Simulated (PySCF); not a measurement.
```xyz
11
charge 0, multiplicity 1
C    -2.0356    0.0863   -0.2898
C    -0.9177    0.2132    0.4348
Si    0.6961   -0.6031   -0.0324
N     1.9412    0.5993   -0.1229
H    -2.9787    0.5656   -0.0026
H    -2.0583   -0.5088   -1.2106
H    -0.9539    0.8272    1.3449
H     1.1511   -1.5789    1.0062
H     0.4176   -1.3745   -1.2939
H     2.9120    0.3097   -0.0808
H     1.8309    1.3754   -0.7668
```

What structure does this define?

Formula C2H7NSi. As SMILES it reads `C=C[SiH2]N`. It has no ring. Among its groups: alkene, Si–H bond, Si–N bond. This geometry has C1 symmetry. Coordination, clear cases only: 2 C trigonal planar; 1 Si tetrahedral.

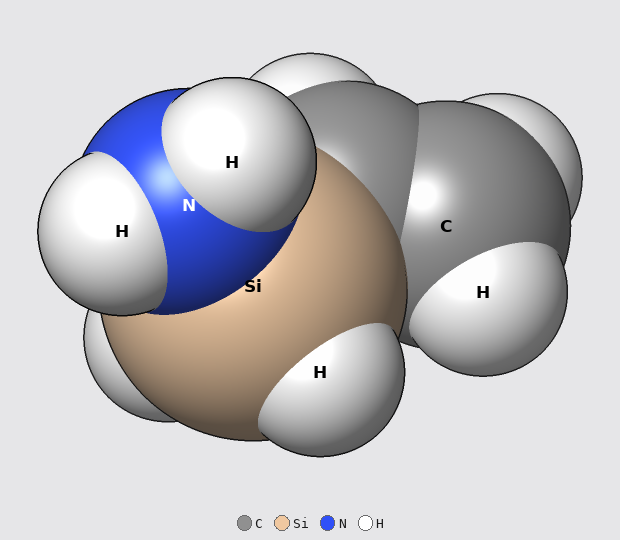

The picture comes from a calculation with PySCF.

The PySCF run behind this (11 atoms in its input) needed 20 s of wall time on one thread of Intel Xeon Platinum 8488C, with a peak memory of 0.49 GiB. The host was shared, so the time is rough.
